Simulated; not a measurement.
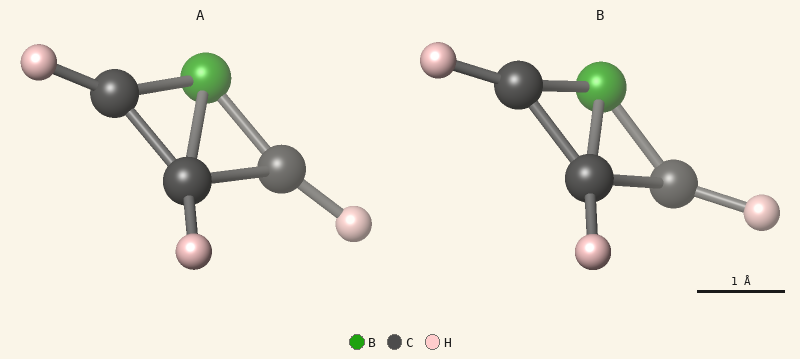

Two geometries of C$_{3}$H$_{3}$B, drawn at one scale. One is the start of a relaxation, the other its converged end. Style: ball-and-stick. Shown from a free direction.

Level of theory: RKS PBE0-D4/def2-TZVP. Set-up: force threshold 0.005 eV/Å; at most 200 steps.

> Which one is relaxed?

Structure B is the relaxed one. Over 17 accepted moves (22 points after the start) the energy falls by 24.5 kJ/mol. Largest force component: 1.3 eV/Å at the start, 0.0023 eV/Å at the end. The line search rejected the trial steps at points 2, 7, 11, 14, 21 of the run. The atom that moves furthest after the best rigid fit is a C atom (0.24 Å). By element the largest moves are C 0.24 Å, H 0.22 Å, B 0.14 Å. Among the contacts that change: B–C 1.792 → 1.597 Å, B–C 1.583 → 1.505 Å, C–C 1.322 → 1.349 Å, B–C 1.374 → 1.395 Å. Among the angles between lasting bonds that change: B–C–H 158.7° → 144.1°, C–B–C 104.8° → 115.1°, B–C–C 73.5° → 64.3°.

The PBE0-D4/def2-TZVP relaxation behind this (7 atoms in its input) needed 81 s of wall time on 2 threads of Intel Xeon Platinum 8175M. Command: `dft run in.yaml --threads 2 --pin off --events-out ev --progress --plain --max-ram 4352MiB`. The host was shared, and the program was a development build.
